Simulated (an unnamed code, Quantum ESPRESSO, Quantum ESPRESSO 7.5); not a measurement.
# Work function of Li(100), 5 layers, one monolayer of Na on hollow sites

How much energy does it take to lift an electron out of Li(100), 5 layers, one monolayer of Na on hollow sites, and how far do the settings matter?

Method: plane-wave DFT, PBE, GBRV ultrasoft pseudopotentials (geometry and cross-check by the unnamed code with PAW datasets; geometry under PBE), in Quantum ESPRESSO 7.5.

## 1. The starting structure

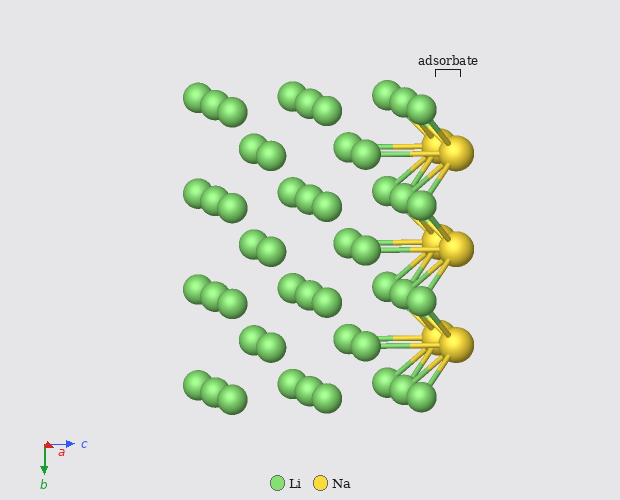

The starting structure, seen from the side, with the c axis across the page (lithium green, sodium yellow). 2×3×1 cells are drawn. Some periodic images of atoms are drawn too.

The cell holds 6 atoms: 5 Li and 1 Na. Its edges and angles: a = 3.490 Å, b = 3.490 Å, c = 25.980 Å, α = 90.0°, β = 90.0°, γ = 90.0°. It derives from Li. Vacuum lies along c.

## 2. Relaxation with the unnamed code

The geometry comes first, from a plane-wave PAW code, so that the later runs on this slab share one structure.

input.yaml

```yaml
crystal:
  lattice:
    - [3.49, 0.0, 0.0]
    - [0.0, 3.49, 0.0]
    - [0.0, 0.0, 25.98]
  atoms:
    - { symbol: Li, position: [0.0, 0.0, 0.3194765204] }
    - { symbol: Li, position: [0.5, 0.5, 0.386643572] }
    - { symbol: Li, position: [0.0, 0.0, 0.4538106236] }
    - { symbol: Li, position: [0.5, 0.5, 0.5209776751] }
    - { symbol: Li, position: [0.0, 0.0, 0.5881447267] }
    - { symbol: Na, position: [0.5, 0.5, 0.6496529293] }
kpoints:
  mp_grid: { grid: [8, 8, 1] }
hamiltonian:
  xc: pbe
scf:
  occupations: { method: fermi_dirac, width: 0.1 }
  convergence: { dr2_threshold: 1.0e-08 }
efield:
  axis: 3
  dipole_correction: true
  ramp_position: 0.97
  ramp_width: 0.04
relax:
  f_tol: 0.01
  constraints: [{ sites: [0, 1, 2] }]
output:
  write_potential: true
  write_density: true
  volumetric_format: npy
```

Launch:

```
$ dft run input.yaml --threads 2 --pin off --max-ram 4096MiB --backend cpu --events-out ev --progress --plain --runs-dir out
```

Numbers of over 12 decimals in the logs are rounded to 6 here.

The program printed:

```text
Engine: dft, aarch64-unknown-linux-gnu
Pseudopotentials: kind: paw
Pseudopotential: Li, paw, valence charge 3, recommended cutoff 420 eV (normal), Li.paw
Pseudopotential: Na, paw, valence charge 9, recommended cutoff 420 eV (normal), Na.paw
Functional definition: PBE
  parameter kappa = 0.804
  parameter beta = 0.066725
  exchange = pbe_x(kappa = kappa, mu = beta*pi^2/3)
  correlation = pbe_c(beta = beta)
Crystal: 6 atoms, lattice volume = 316.439 Å³
Basis set: ecut = 420 eV, 6131 PW (Γ), exchange–correlation on 48×48×360 points (8 copies of the dense FFT grid, shifted against one another)
Bands: 18, of which v1, the nominal top of the filled ones, is band 12 counted from 1 (11 counted from 0)
Symmetry: 8 space group operations
Space group: P4mm (ITA 99), of the structure as read, at distance tolerance 6.8e-5 Å
k-points: 15 of 64
Non-local potential: Li, projectors of the file, l = 0: 3, l = 1: 2, l = 2: 1
Non-local potential: Na, projectors of the file, l = 0: 3, l = 1: 2, l = 2: 1
PAW form: soft (Blöchl's): semilocal exchange-correlation on the pseudo side does not see the compensation charge
PAW one-centre angular grid: Li, 110 points (default); XC on 64 Gauss nodes
PAW one-centre angular grid: Na, 110 points (default); XC on 64 Gauss nodes
Initial density: superposition of atomic densities (neutral atoms: chi_scale 0, normalization atom), corrected by the library's trained network
Initial wavefunctions: pseudopotential atomic-orbital guess
Functional: x = pbe(κ = 0.804, μ = 0.219515), c = pbe(β = 0.066725)
SCF iter   1: F=—  HF=-2509.215581 eV  |F-HF|=—  |Δ(HF+E_count)|=         —  Δρ=1.45e-3  dr2=4.34e-1  ethr=1.77e-3  p=0.004 e·Å  D=2.30e-3 V/Å  ΔV_dip=-0.06 eV  dr2_dipole=2.39e-1  V_vac-E_F(+/−)=2.74/2.80 eV  ⟨swp⟩=8.3  Hψ=1684  notcnv=0
efield: sawtooth ramp at fractional position 0.9700 (set: `efield.ramp_position`, or a place that a band, a saddle search or an elastic batch's reference lends), width 0.0400; the density the first Hamiltonian is built on has a dipole p = 0.004 e·Å; the dipole correction subtracts the counter field D = 2.30e-3 V/Å, which shifts the + side's vacuum level by -0.06 eV against the − side's; the planar-averaged density in the ramp window peaks in size at 1.4e-5 e/Å³
preconditioner: auto → LDOS  [metal: Δε(μ)=0.088 eV  Ē_g=3.356 eV  σ=0.100 eV  W_gap=0.22  n_scr=14 (ndim 8)  ℏωp=5.1 eV  f_vac=0.501  D(μ)=2.92/eV (n_scr^D=10)  β→1.0]
SCF iter   2: F=—  HF=-2509.197998 eV  |F-HF|=—  |Δ(HF+E_count)|=   1.76e-2  Δρ=4.07e-4  dr2=7.62e-3  ethr=1.77e-3  p=0.018 e·Å  D=1.03e-2 V/Å  ΔV_dip=-0.27 eV  dr2_dipole=3.18e-3  V_vac-E_F(+/−)=2.77/3.04 eV  ⟨swp⟩=1.4  Hψ=402  notcnv=0
SCF iter   3: F=—  HF=-2509.198143 eV  |F-HF|=—  |Δ(HF+E_count)|=   1.45e-4  Δρ=2.07e-4  dr2=1.94e-4  ethr=3.17e-5  p=0.017 e·Å  D=9.82e-3 V/Å  ΔV_dip=-0.26 eV  dr2_dipole=2.02e-5  V_vac-E_F(+/−)=2.79/3.05 eV  ⟨swp⟩=1.4  Hψ=282  notcnv=0
SCF iter   4: F=—  HF=-2509.198116 eV  |F-HF|=—  |Δ(HF+E_count)|=   2.64e-5  Δρ=7.75e-5  dr2=2.18e-5  ethr=8.10e-7  p=0.017 e·Å  D=9.58e-3 V/Å  ΔV_dip=-0.25 eV  dr2_dipole=1.41e-6  V_vac-E_F(+/−)=2.80/3.05 eV  ⟨swp⟩=2.0  Hψ=413  notcnv=0
SCF iter   5: F=—  HF=-2509.198051 eV  |F-HF|=—  |Δ(HF+E_count)|=   6.49e-5  Δρ=1.52e-5  dr2=1.34e-6  ethr=9.09e-8  p=0.016 e·Å  D=9.42e-3 V/Å  ΔV_dip=-0.24 eV  dr2_dipole=4.08e-7  V_vac-E_F(+/−)=2.81/3.05 eV  ⟨swp⟩=2.0  Hψ=425  notcnv=0
SCF iter   6: F=—  HF=-2509.198056 eV  |F-HF|=—  |Δ(HF+E_count)|=   4.66e-6  Δρ=2.62e-6  dr2=7.85e-8  ethr=5.57e-9  p=0.016 e·Å  D=9.32e-3 V/Å  ΔV_dip=-0.24 eV  dr2_dipole=2.81e-8  V_vac-E_F(+/−)=2.81/3.05 eV  ⟨swp⟩=2.1  Hψ=416  notcnv=0
SCF iter   7: F=-2509.198056 eV  HF=-2509.198056 eV  |F-HF|=8.64e-12  |Δ(HF+E_count)|=   3.50e-8  Δρ=4.74e-7  dr2=2.82e-9  ethr=4.17e-11  p=0.016 e·Å  D=9.29e-3 V/Å  ΔV_dip=-0.24 eV  dr2_dipole=6.79e-10  V_vac-E_F(+/−)=2.81/3.05 eV  ⟨swp⟩=8.1  Hψ=1430  notcnv=0
SCF 1 converged in 7 iterations: F = -2509.198056 eV  dr2 = 2.82e-9
  greatest PAW one-centre occupation: 1.000 electrons in one spin orbital (limit 2), on the Li atom at site 0 (counted from 0), in its partial waves of l = 0
relax step   1: F+E_penalty+E_count = -2509.19805614 eV  Δ(F+E_penalty+E_count) = +0.000e0 eV  max|allowed force component| = 5.170e-1 eV/Å  Δτ_max = 0.0000 Å  (7 SCF iters, accepted)
Initial density: handed on by an earlier stage of this run
Initial wavefunctions: those handed on with the density
iter 1 solved again at ethr=5.43e-4 eV; its pass at ethr=3.10e-3 eV (dr2=1.30e-1 eV) is discarded
SCF iter   1: F=—  HF=-2509.327593 eV  |F-HF|=—  |Δ(HF+E_count)|=         —  Δρ=1.41e-3  dr2=1.06e-1  ethr=5.43e-4  p=0.016 e·Å  D=9.30e-3 V/Å  ΔV_dip=-0.24 eV  dr2_dipole=2.46e-2  V_vac-E_F(+/−)=2.80/3.04 eV  ⟨swp⟩=1.0  Hψ=1410  notcnv=0
efield: sawtooth ramp at fractional position 0.9700 (set: `efield.ramp_position`, or a place that a band, a saddle search or an elastic batch's reference lends), width 0.0400; the density the first Hamiltonian is built on has a dipole p = 0.016 e·Å; the dipole correction subtracts the counter field D = 9.30e-3 V/Å, which shifts the + side's vacuum level by -0.24 eV against the − side's; the planar-averaged density in the ramp window peaks in size at 4.8e-6 e/Å³
preconditioner: auto → LDOS  [metal: Δε(μ)=0.106 eV  Ē_g=3.328 eV  σ=0.100 eV  W_gap=0.26  n_scr=14 (ndim 8)  ℏωp=5.1 eV  f_vac=0.492  D(μ)=2.97/eV (n_scr^D=10)  β→1.0]
SCF iter   2: F=—  HF=-2509.317068 eV  |F-HF|=—  |Δ(HF+E_count)|=   1.05e-2  Δρ=4.85e-4  dr2=1.36e-3  ethr=4.41e-4  p=0.020 e·Å  D=1.13e-2 V/Å  ΔV_dip=-0.29 eV  dr2_dipole=2.31e-4  V_vac-E_F(+/−)=2.76/3.05 eV  ⟨swp⟩=1.6  Hψ=285  notcnv=0
SCF iter   3: F=—  HF=-2509.317812 eV  |F-HF|=—  |Δ(HF+E_count)|=   7.44e-4  Δρ=1.51e-4  dr2=1.50e-4  ethr=5.66e-6  p=0.020 e·Å  D=1.16e-2 V/Å  ΔV_dip=-0.30 eV  dr2_dipole=6.46e-6  V_vac-E_F(+/−)=2.75/3.05 eV  ⟨swp⟩=2.6  Hψ=451  notcnv=0
SCF iter   4: F=—  HF=-2509.317807 eV  |F-HF|=—  |Δ(HF+E_count)|=   5.74e-6  Δρ=8.63e-5  dr2=1.50e-5  ethr=6.26e-7  p=0.020 e·Å  D=1.14e-2 V/Å  ΔV_dip=-0.30 eV  dr2_dipole=3.27e-7  V_vac-E_F(+/−)=2.75/3.05 eV  ⟨swp⟩=2.0  Hψ=447  notcnv=0
SCF iter   5: F=—  HF=-2509.317746 eV  |F-HF|=—  |Δ(HF+E_count)|=   6.03e-5  Δρ=3.12e-5  dr2=2.32e-6  ethr=6.26e-8  p=0.020 e·Å  D=1.14e-2 V/Å  ΔV_dip=-0.30 eV  dr2_dipole=2.20e-7  V_vac-E_F(+/−)=2.75/3.05 eV  ⟨swp⟩=2.0  Hψ=444  notcnv=0
[...]
preconditioner: auto → LDOS  [metal: Δε(μ)=0.099 eV  Ē_g=3.280 eV  σ=0.100 eV  W_gap=0.24  n_scr=14 (ndim 8)  ℏωp=5.1 eV  f_vac=0.483  D(μ)=2.79/eV (n_scr^D=10)  β→1.0]
SCF iter   2: F=—  HF=-2509.344832 eV  |F-HF|=—  |Δ(HF+E_count)|=   5.15e-3  Δρ=4.02e-4  dr2=2.41e-3  ethr=2.92e-4  p=0.016 e·Å  D=9.40e-3 V/Å  ΔV_dip=-0.24 eV  dr2_dipole=1.14e-4  V_vac-E_F(+/−)=2.79/3.04 eV  ⟨swp⟩=1.4  Hψ=402  notcnv=0
SCF iter   3: F=—  HF=-2509.345055 eV  |F-HF|=—  |Δ(HF+E_count)|=   2.23e-4  Δρ=1.03e-4  dr2=1.87e-4  ethr=1.00e-5  p=0.019 e·Å  D=1.08e-2 V/Å  ΔV_dip=-0.28 eV  dr2_dipole=5.10e-5  V_vac-E_F(+/−)=2.76/3.04 eV  ⟨swp⟩=1.7  Hψ=308  notcnv=0
SCF iter   4: F=—  HF=-2509.345061 eV  |F-HF|=—  |Δ(HF+E_count)|=   5.90e-6  Δρ=3.02e-5  dr2=1.38e-5  ethr=7.80e-7  p=0.019 e·Å  D=1.08e-2 V/Å  ΔV_dip=-0.28 eV  dr2_dipole=7.33e-6  V_vac-E_F(+/−)=2.76/3.04 eV  ⟨swp⟩=1.3  Hψ=276  notcnv=0
SCF iter   5: F=—  HF=-2509.345009 eV  |F-HF|=—  |Δ(HF+E_count)|=   5.21e-5  Δρ=7.83e-6  dr2=8.79e-7  ethr=5.76e-8  p=0.019 e·Å  D=1.11e-2 V/Å  ΔV_dip=-0.29 eV  dr2_dipole=2.68e-7  V_vac-E_F(+/−)=2.75/3.04 eV  ⟨swp⟩=1.9  Hψ=306  notcnv=0
SCF iter   6: F=—  HF=-2509.345016 eV  |F-HF|=—  |Δ(HF+E_count)|=   7.03e-6  Δρ=3.14e-6  dr2=3.44e-8  ethr=3.66e-9  p=0.019 e·Å  D=1.11e-2 V/Å  ΔV_dip=-0.29 eV  dr2_dipole=5.89e-9  V_vac-E_F(+/−)=2.75/3.04 eV  ⟨swp⟩=2.0  Hψ=306  notcnv=0
SCF iter   7: F=-2509.345016 eV  HF=-2509.345016 eV  |F-HF|=1.67e-9  |Δ(HF+E_count)|=  3.07e-10  Δρ=1.13e-6  dr2=3.62e-9  ethr=4.17e-11  p=0.019 e·Å  D=1.11e-2 V/Å  ΔV_dip=-0.29 eV  dr2_dipole=6.21e-12  V_vac-E_F(+/−)=2.75/3.04 eV  ⟨swp⟩=7.7  Hψ=1429  notcnv=0
SCF 3 converged in 7 iterations: F = -2509.345016 eV  dr2 = 3.62e-9
relax step   3: F+E_penalty+E_count = -2509.34501577 eV  Δ(F+E_penalty+E_count) = -2.726e-2 eV  max|allowed force component| = 5.646e-2 eV/Å  Δτ_max = 0.1915 Å  (7 SCF iters, accepted)
[...]
relax step   4: F+E_penalty+E_count = -2509.34933650 eV  Δ(F+E_penalty+E_count) = -4.321e-3 eV  max|allowed force component| = 1.279e-2 eV/Å  Δτ_max = 0.1487 Å  (7 SCF iters, accepted)
SCF iter   1: F=—  HF=-2509.350191 eV  |F-HF|=—  |Δ(HF+E_count)|=         —  Δρ=2.94e-4  dr2=6.55e-3  ethr=1.26e-4  p=0.019 e·Å  D=1.08e-2 V/Å  ΔV_dip=-0.28 eV  dr2_dipole=4.26e-4  V_vac-E_F(+/−)=2.74/3.02 eV  ⟨swp⟩=3.2  Hψ=707  notcnv=0
efield: sawtooth ramp at fractional position 0.9700 (set: `efield.ramp_position`, or a place that a band, a saddle search or an elastic batch's reference lends), width 0.0400; the density the first Hamiltonian is built on has a dipole p = 0.019 e·Å; the dipole correction subtracts the counter field D = 1.08e-2 V/Å, which shifts the + side's vacuum level by -0.28 eV against the − side's; the planar-averaged density in the ramp window peaks in size at 5.1e-6 e/Å³
preconditioner: auto → LDOS  [metal: Δε(μ)=0.095 eV  Ē_g=3.258 eV  σ=0.100 eV  W_gap=0.23  n_scr=14 (ndim 8)  ℏωp=5.1 eV  f_vac=0.477  D(μ)=2.58/eV (n_scr^D=10)  β→1.0]
SCF iter   2: F=—  HF=-2509.349614 eV  |F-HF|=—  |Δ(HF+E_count)|=   5.77e-4  Δρ=8.64e-5  dr2=4.17e-4  ethr=2.73e-5  p=0.018 e·Å  D=1.05e-2 V/Å  ΔV_dip=-0.27 eV  dr2_dipole=1.72e-4  V_vac-E_F(+/−)=2.75/3.02 eV  ⟨swp⟩=1.0  Hψ=390  notcnv=0
SCF iter   3: F=—  HF=-2509.349617 eV  |F-HF|=—  |Δ(HF+E_count)|=   3.08e-6  Δρ=2.17e-5  dr2=8.36e-6  ethr=1.74e-6  p=0.019 e·Å  D=1.06e-2 V/Å  ΔV_dip=-0.28 eV  dr2_dipole=1.88e-10  V_vac-E_F(+/−)=2.74/3.02 eV  ⟨swp⟩=1.0  Hψ=270  notcnv=0
SCF iter   4: F=—  HF=-2509.349584 eV  |F-HF|=—  |Δ(HF+E_count)|=   3.35e-5  Δρ=8.68e-6  dr2=3.71e-7  ethr=3.48e-8  p=0.019 e·Å  D=1.07e-2 V/Å  ΔV_dip=-0.28 eV  dr2_dipole=5.52e-8  V_vac-E_F(+/−)=2.74/3.02 eV  ⟨swp⟩=2.3  Hψ=354  notcnv=0
SCF iter   5: F=—  HF=-2509.349584 eV  |F-HF|=—  |Δ(HF+E_count)|=   4.73e-8  Δρ=6.01e-6  dr2=6.68e-8  ethr=1.55e-9  p=0.019 e·Å  D=1.08e-2 V/Å  ΔV_dip=-0.28 eV  dr2_dipole=8.66e-10  V_vac-E_F(+/−)=2.74/3.02 eV  ⟨swp⟩=2.0  Hψ=453  notcnv=0
SCF iter   6: F=-2509.349584 eV  HF=-2509.349584 eV  |F-HF|=6.34e-9  |Δ(HF+E_count)|=   2.43e-8  Δρ=8.18e-7  dr2=8.09e-9  ethr=4.17e-11  p=0.019 e·Å  D=1.08e-2 V/Å  ΔV_dip=-0.28 eV  dr2_dipole=9.09e-10  V_vac-E_F(+/−)=2.74/3.02 eV  ⟨swp⟩=5.9  Hψ=1484  notcnv=0
SCF 5 converged in 6 iterations: F = -2509.349584 eV  dr2 = 8.09e-9
relax step   5: F+E_penalty+E_count = -2509.34958364 eV  Δ(F+E_penalty+E_count) = -2.471e-4 eV  max|allowed force component| = 6.904e-3 eV/Å  Δτ_max = 0.0404 Å  (6 SCF iters, accepted)
NSCF: frozen V_eff on 15 k-points
the band table was solved once a step of the walk had ended and its energy, with any forces and stress, was formed, with the checks that follow a solve (1689 applications of the Hamiltonian). They found nothing against the state; the energy, forces and stress were not computed again (output.eigenvalues in the input reference)
WARN: The output density's exchange-correlation potential varies sharply where the density is thin. Do not read a vacuum level from v_tot or v_xc, or from such a field of the output density. On a cell that repeats whose density bears no net charge and no dipole along the vacuum's axis use v_es (v_loc + v_h of the components); under efield.dipole_correction with no amplitude use v_es + v_field, which holds any externa [...]
SCF converged after 6 iterations
Free energy (F): -2509.349584 eV
Harris-Foulkes:  -2509.349584 eV  (|F-HF|=6.34e-9)
Internal energy: -2509.260981 eV  (E = F + TS)
E sigma→0 (E₀):  -2509.305282 eV
Entropy (-TS):   -0.088603 eV (-14.767 meV/atom)
Fermi energy:    -0.996351 eV
Dipole field:    D = 0.010748 V/Å  (p = 0.018795 e·Å, saw-weighted, corrected)
Work function:   Φ+ = 2.7375 eV   Φ− = 3.0167 eV
Levels:          The Fermi level and band energies are counted from a zero that moves with the ramp; work functions are not
--- Per-component energies (eV) ---
  E_band       = -755.407193
  E_kinetic    = 224.806770
  E_local      = -7892.975172  (includes V_loc(G=0)·N_el)
  E_nonlocal   = -51.218800
  E_hartree    = 3590.086676
  E_xc         = -87.720541
  E_vxc        = -112.792991  (∫ρ·V_xc dr)
  E_paw        = -368.169543  (= ΣΔE_a)
  E_vpaw       = -103.098770  (= ΣTr[D̂ρ^β])
  E_aug_tail   = 0.000043  (compensation charges beyond the density's cutoff)
  E_efield     = 0.000101  (sawtooth field / dipole correction)
  E_vefield    = -0.300179  (∫n·V_field dr)
  E_ewald      = 2075.929486
  E_smearing   = -0.088603  (= −TS)
  E_closure    = 0.000000  (closes the sum)
  Σ components = -2509.349584   (vs F -2509.349584, Δ=0.00e0)
--- Forces (eV/Å), atoms counted from 1 ---
  atom   1  Li    -0.00000000     0.00000000    -0.01536127
  atom   2  Li     0.00000000     0.00000000     0.04286599
  atom   3  Li     0.00000000     0.00000000    -0.02848609
  atom   4  Li     0.00000000     0.00000000     0.00255136
  atom   5  Li    -0.00000000     0.00000000    -0.00690387
  atom   6  Na     0.00000000     0.00000000     0.00534028
  max |Σ_I F_I| component: 6.40e-6 eV/Å
--- Band table (eV; the first three rows and the last of 15) ---
  k-point 0: bands = [... 8 lower, -25.9282, -4.3697, -3.8661, -3.0536, -1.9131, -0.7552, 0.2860, 1.3954, ... 2 higher]
  k-point 1: bands = [... 8 lower, -25.9277, -4.2197, -3.7051, -2.8927, -1.7581, -0.6002, 0.4413, 1.5555, ... 2 higher]
  k-point 2: bands = [... 8 lower, -25.9266, -3.7711, -3.2277, -2.4146, -1.3097, -0.1898, 0.6749, 1.3376, ... 2 higher]
  k-point 14: bands = [... 8 lower, -25.9416, -0.5170, -0.5170, 0.3622, 0.3622, 1.6758, 1.6758, 2.0570, ... 2 higher]
--- Relaxed structure (5 steps of the walk, 5 accepted, 0 SCFs on fresh bases) ---
  F+E_penalty+E_count = -2509.34958364 eV   max|allowed force component| = 6.904e-3 eV/Å
  atoms:
    - { symbol: Li, position: [0.0, 0.0, 0.3194765204] }
    - { symbol: Li, position: [0.5, 0.5, 0.386643572] }
    - { symbol: Li, position: [0.0, 0.0, 0.4538106236] }
    - { symbol: Li, position: [0.5, 0.5, 0.518558] }
    - { symbol: Li, position: [0, 0.0, 0.585360] }
    - { symbol: Na, position: [0.5, 0.5, 0.671581] }
```

Wall time 13 s (2 threads of Arm Neoverse V2, shared host); peak memory 0.44 GiB.

Relaxation path:

```csv
step,energy less that of the first step (eV),largest force component (eV/Å)
1,0.0000,0.5170
2,-0.1197,0.2015
3,-0.1470,0.0565
4,-0.1513,0.0128
5,-0.1515,0.0069
```

Forces are held to the 8 operations that the run works with; a distortion that breaks them can't arise in this run.

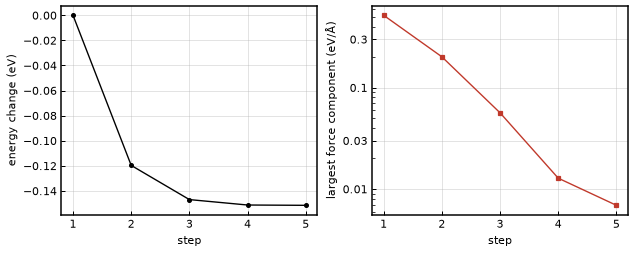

Energy and largest force along the relaxation.

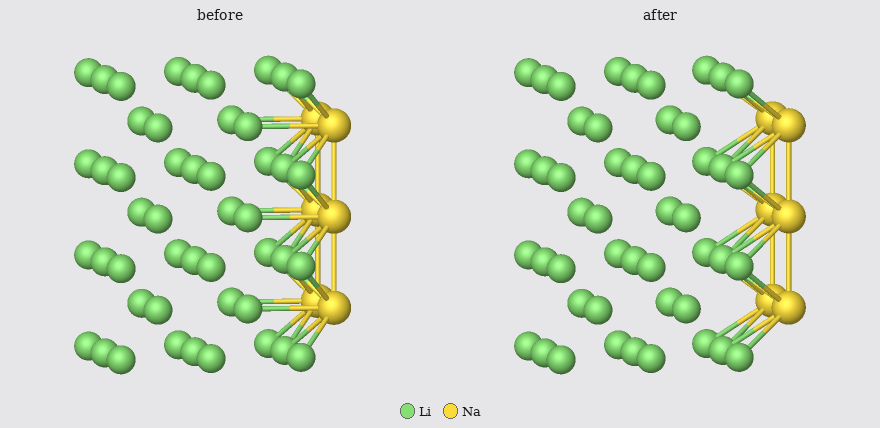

Before and after, at one scale.

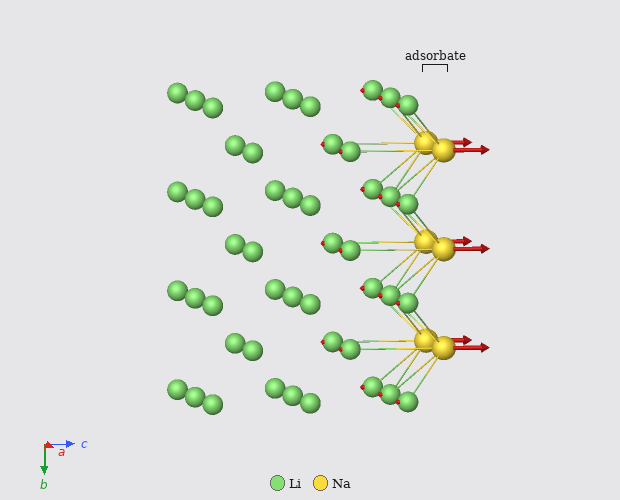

Displacements in the relaxation, exaggerated; the longest in the cell stands for 0.57 Å. 2×3×1 cells are drawn. Some periodic images of atoms are drawn too.

The atoms that moved most (Å):

```csv
atom,dx,dy,dz,length
Na6,0.000,0.000,0.570,0.570
Li5,0.000,0.000,-0.072,0.072
Li4,0.000,0.000,-0.063,0.063
```

The relaxation lowers the energy by 25 meV an atom. Held were the atoms numbered 1, 2 and 3; the forces quoted are those on the free ones.

This step gave:

```
free energy                     : -2509.3496 eV
energy at zero smearing         : -2509.3053 eV
smearing term TS                : 0.08860 eV
Fermi energy                    : -0.9964 eV
symmetry operations             : 8
work function of the upper face : 2.737 eV
work function of the lower face : 3.017 eV
dipole along the normal         : 0.01879 e·Å
```

(Part 1 of 5 ends here.)

[Logs are printed without paths, hosts, clocks, repeated set-up lines and the standing remarks that a program may print on its own settings, such as how far it seeks lower states.]

[Hosts, paths, dates, database ids (printed as entryN), source tags and the programs' standing remarks are cut or masked in the printed files.]

[Maps of the electrostatic potential energy from the unnamed code leave out the sawtooth potential of an applied field or a dipole correction, so their vacuum need not be flat; planar profiles and work functions include it.]
